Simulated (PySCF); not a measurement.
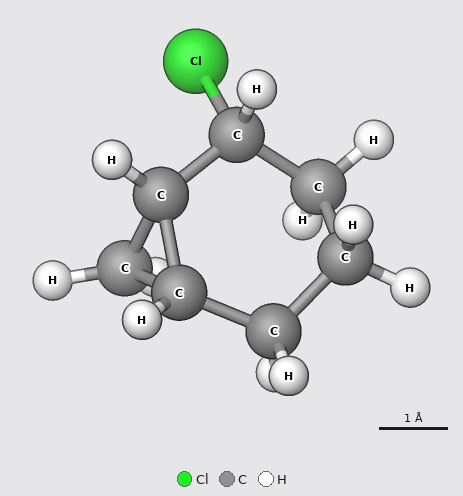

*The input geometry (ball-and-stick view, seen at a tilt).*

C₇H₁₁Cl: excited-state calculation

C₇H₁₁Cl, computed with TDDFT PBE0/def2-SVPD, vertical, gas phase, core orbitals frozen in the response (PySCF 2.14.0).

The geometry comes from this level: GFN2-xTB.

## Input file
```
{"job": {"kind": "uv", "xc": "PBE0", "basis": "def2-SVPD", "nstates": 6, "ntriplets": 2}, "charge": 0, "multiplicity": 1}
Cl     0.455918     2.954681    -0.483124
C      0.490541     1.363994     0.370448
C      1.405177     0.409078    -0.380586
C      1.293568    -0.981216     0.239373
C     -0.087940    -1.574197    -0.034207
C     -1.205124    -0.615086     0.332987
C     -1.691110     0.382417    -0.674544
C     -0.914181     0.852314     0.520138
H      0.910739     1.583389     1.356531
H      1.122520     0.366818    -1.433387
H      2.431633     0.774650    -0.323968
H      1.458549    -0.908889     1.316635
H      2.061103    -1.635485    -0.176838
H     -0.160863    -1.827493    -1.094955
H     -0.203580    -2.500413     0.531184
H     -1.952722    -1.032676     0.996206
H     -2.744438     0.613480    -0.719276
H     -1.202384     0.410918    -1.636054
H     -1.477212     1.372967     1.285976
```

The first line tells a small driver script what to run in PySCF; the rest is the geometry in Å.

Run as:
```bash
OMP_NUM_THREADS=1 python <driver script> task.json out
```

## Output
```
coarse grid: 16048 points
cycle   1  E = -732.6275243377  dE =  1.055e+00  |g| = 3.747e-01  |ddm| = 8.204e+00
cycle   2  E = -732.6238795537  dE =  3.645e-03  |g| = 4.185e-01  |ddm| = 1.675e+00
cycle   3  E = -732.6682767990  dE = -4.440e-02  |g| = 4.518e-02  |ddm| = 8.729e-01
cycle   4  E = -732.6687080067  dE = -4.312e-04  |g| = 1.829e-02  |ddm| = 2.310e-01
cycle   5  E = -732.6687892645  dE = -8.126e-05  |g| = 5.431e-03  |ddm| = 6.969e-02
cycle   6  E = -732.6687960589  dE = -6.794e-06  |g| = 1.339e-03  |ddm| = 1.877e-02
final grid: 149296 points
cycle   7  E = -732.7580760680  dE = -7.949e-05  |g| = 9.426e-03  |ddm| = 2.974e-01
cycle   8  E = -732.7580603467  dE =  1.572e-05  |g| = 1.229e-02  |ddm| = 4.930e-02
cycle   9  E = -732.7580994039  dE = -3.906e-05  |g| = 1.281e-03  |ddm| = 2.707e-02
cycle  10  E = -732.7580997914  dE = -3.875e-07  |g| = 3.452e-04  |ddm| = 4.841e-03
cycle  11  E = -732.7580998187  dE = -2.727e-08  |g| = 9.952e-05  |ddm| = 1.152e-03
cycle  12  E = -732.7580998211  dE = -2.417e-09  |g| = 2.252e-05  |ddm| = 4.483e-04
cycle  13  E = -732.7580998212  dE = -1.255e-10  |g| = 4.748e-06  |ddm| = 8.731e-05
```

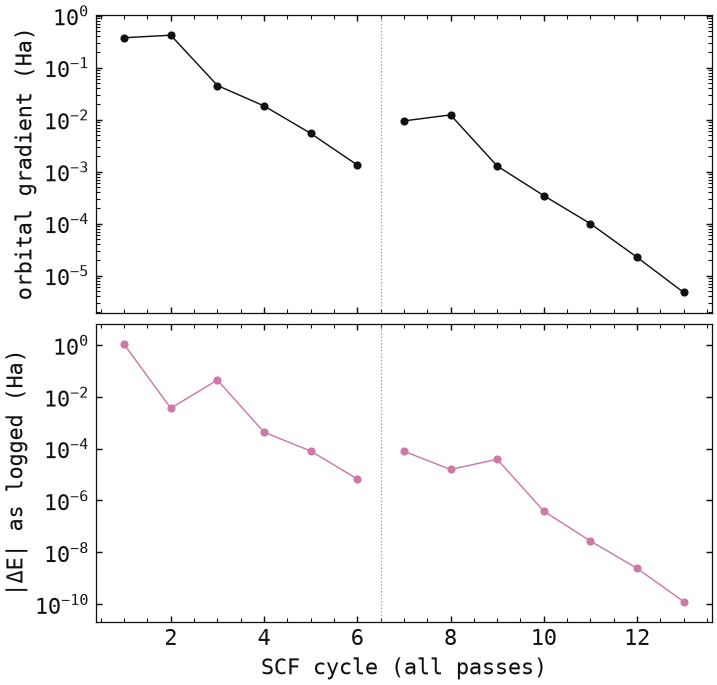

*Convergence of the self-consistent field: orbital gradient and size of the energy change against the SCF cycle. The dotted line marks the change from a coarse to the final integration grid.*

The first 6 cycles use a coarse grid, the final grid takes over at cycle 7, and the field converges after 13 cycles in all.

```
converged SCF energy = -732.7580998212

Static polarisability (au): isotropic 90.312, principal 77.226 88.834 104.876

Singlet excitations
state   eV       nm        f      main configurations
  1   7.1426    173.6   0.01155   H->L 0.60, H->L+1 0.20
  2   7.2661    170.6   0.00397   H-1->L 0.40, H-1->L+1 0.27, H-2->L 0.10
  3   7.4791    165.8   0.00290   H->L+1 0.45, H->L 0.29, H-3->L 0.15
  4   7.5747    163.7   0.00417   H-2->L 0.67, H-1->L 0.23
  5   7.8502    157.9   0.03753   H-3->L 0.28, H-1->L+1 0.19, H-1->L 0.17
  6   7.8984    157.0   0.06424   H-3->L 0.34, H-1->L+1 0.29, H->L+1 0.11

Triplet excitations (Tamm-Dancoff, eV): 6.5200 6.5909
```

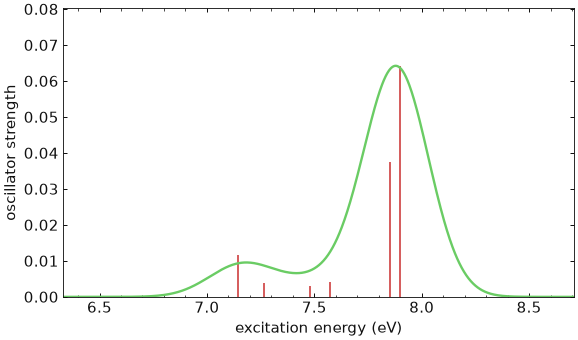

*Computed excitations as sticks (degenerate states added up, dark ones marked on the axis), with a Gaussian envelope of 0.35 eV full width at half maximum, scaled to the tallest.*

Of the 6 states the lowest lies at 7.14 eV (f = 0.012); the strongest line is at 7.90 eV, or 157 nm (f = 0.064).

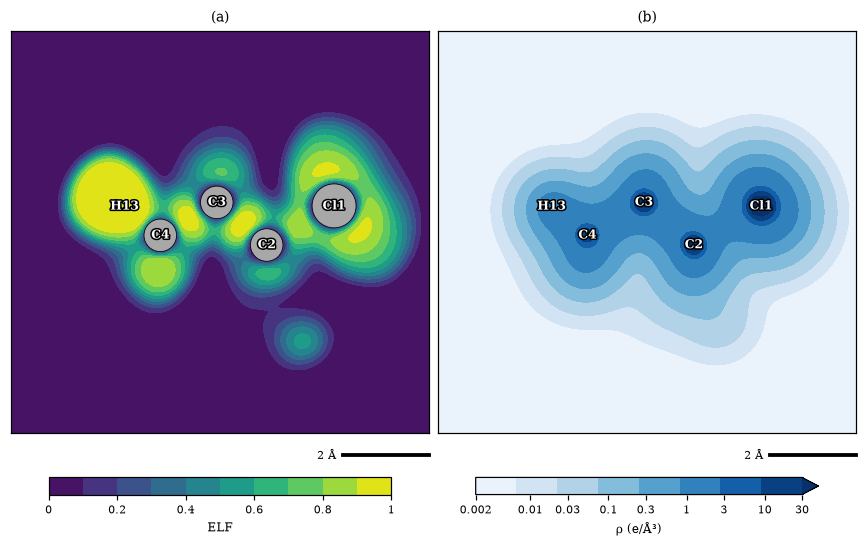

*(a) ELF; (b) electron density on the plane of atoms Cl1, C2 and C3. Grey discs, where drawn, cover atomic cores.*

The section cuts through Cl, C and H sites. C–C (1.52 Å): ρ is about 1.7 e/Å³ halfway; the ELF peaks at about 0.95 between the atoms (a shared electron pair). C–Cl (1.81 Å): ρ at the midpoint is about 1.3 e/Å³; the ELF peaks at about 0.90 between the atoms (a shared electron pair).

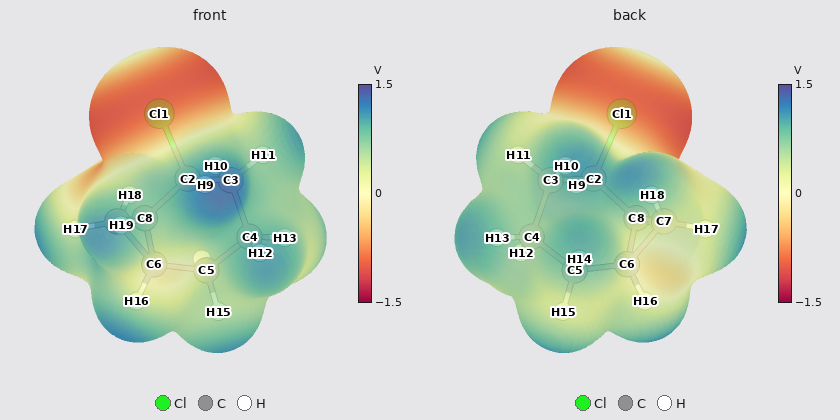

*The electrostatic potential painted on the density surface at 0.004 e/bohr³, seen at a tilt and from behind; the colour scale runs from red (negative) to blue (positive).*

A positive charge is drawn to the negative regions and a negative charge to the positive ones.

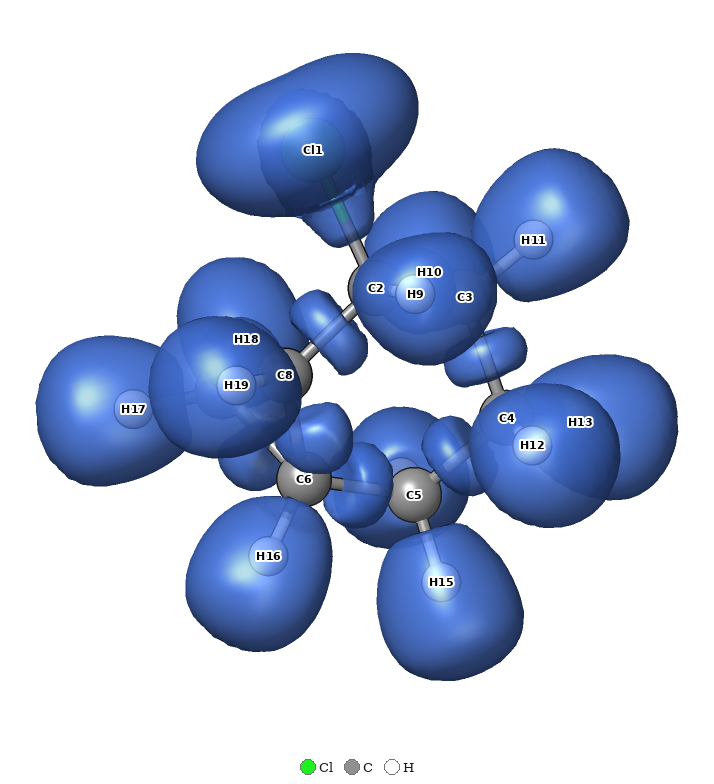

*Isosurface of the ELF at 0.75 (blue), seen at a tilt. Only the valence region is drawn (cores and ρ < 0.01 e/Å³ removed).*

Profiles from the grid: C–C (1.50 Å): the ELF peaks at about 0.90 between the atoms (a shared electron pair).

## Key numbers

- outcome: converged
- total energy: −732.758100 hartree
- HOMO: −7.92 eV
- LUMO: 0.50 eV
- dipole moment: 2.64 D
- mean polarisability: 90.31 a.u.
- lowest singlet excitation: 7.14 eV
- hardware: 1 CPU thread, shared host
- wall time: 45 s
- peak memory: 1 GiB

Hardware: one thread of AMD EPYC 7R13. The machine was shared with other jobs.
